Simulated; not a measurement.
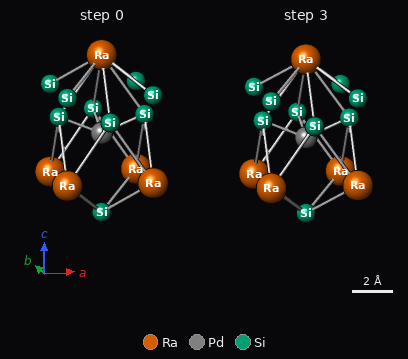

The structure of crystalline RaSi₃Pd (built on the BaSi3Pd-type type) (coarse preliminary run) before (left) and after (right) a relaxation, at one scale.

A ball-and-stick model of the atoms within 4.2 Å of the atom that moves most (axes of the conventional cell (2 times the calculation's cell)), seen slightly off an axis. Lengths and directions refer to the drawn axes.

Case: volume 24.854 Å^3/atom.

All numbers below come from DFT PBE, scalar-relativistic, plane waves, PAW. Set-up: plane-wave cutoff 600 eV; k-point mesh 6 × 6 × 6; occupations gaussian; smearing width 0.05 eV; no spin polarisation; cell relaxed at fixed volume; force threshold 0.04 eV/Å; at most 40 steps.

Summarise the run.

After 2 accepted moves (3 points after the start) the energy has fallen by 5.7 meV per atom. The largest force component goes from 0.43 to 0.017 eV/Å. The pressure goes from −2.69 to −4.12 GPa. The SCF was repeated once at an unchanged geometry on a basis and grid sized afresh for the cell, which shifted the energy by less than 0.05 meV per atom at most. The Pd atom moves most relative to the cell: 0.064 Å along −c. By element the largest moves are Pd 0.064 Å, Si 0.049 Å, Ra 0.012 Å. The drawn cell changes at constant volume: a = b 4.439 → 4.478 Å (+0.9 %), c 12.615 → 12.394 Å (−1.8 %). Some distances before and after: Ra–Si 3.880 → 3.838 Å, Pd–Si 2.395 → 2.433 Å, Ra–Si 3.832 → 3.808 Å, Ra–Si 3.613 → 3.604 Å. Bond angles that change, for instance: Ra–Si–Ra 120.6° → 123.0°. The space group stays I4mm (No. 107).

Time and hardware: the PBE fixed-volume relaxation behind this (5 atoms in its input) needed 22 s on 8 threads of Arm Neoverse N1, with a peak memory of 0.93 GiB. Command: `dft run input.yaml --threads 8 --pin off --max-ram 12288MiB --backend cpu --events-out ev --progress --plain --runs-dir out`. The host was shared with other jobs. The program was a development build.
